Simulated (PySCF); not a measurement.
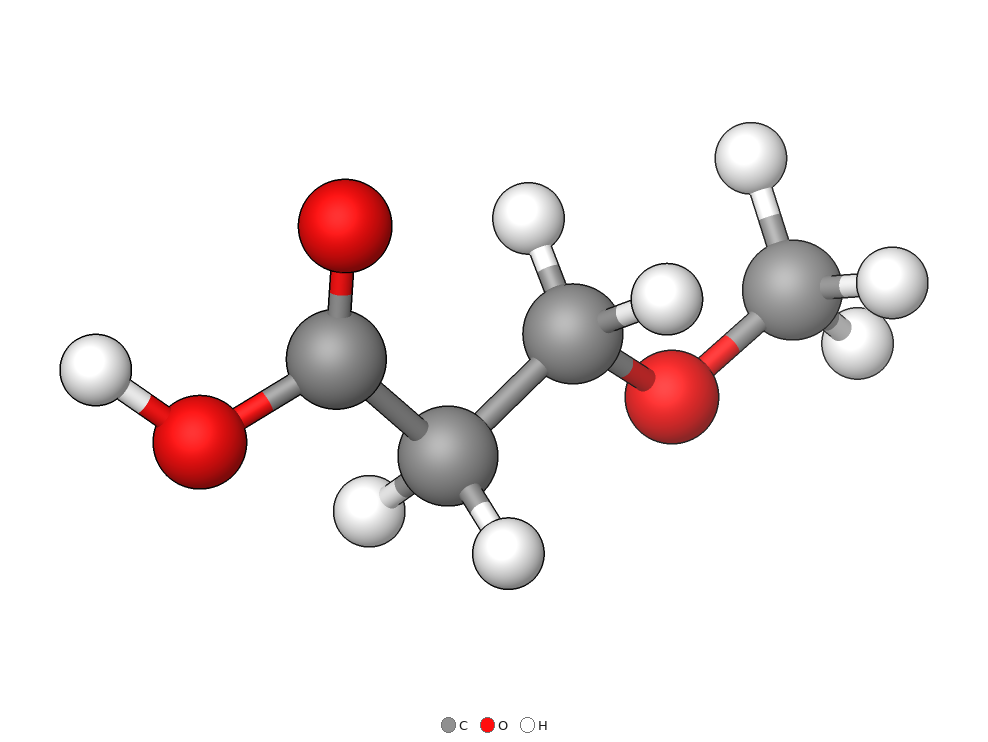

Geometry: a distorted geometry made from a computed GFN2-xTB structure, not a minimum. Properties computed with ωB97X-D/def2-SVPD, gas phase (PySCF 2.14.0). Excitations: vertical, linear response.

Computed properties:

The species is C4H8O3 (`COCCC(=O)O`).
- dipole moment: 0.71 D
- HOMO energy (Kohn–Sham orbital): −9.28 eV
- LUMO energy (Kohn–Sham orbital): 1.50 eV
- HOMO–LUMO gap: 10.78 eV
- mean static polarisability: 64.3 bohr³
- lowest vertical singlet excitation: 5.90 eV
- its oscillator strength: 0.002
- brightest of the 5 lowest singlets: 7.13 eV
- its oscillator strength: 0.03

Run time: the TDDFT wB97X-D/def2-SVPD run behind this (15 atoms in its input) took 31 s of wall time on one thread (processor not recorded).
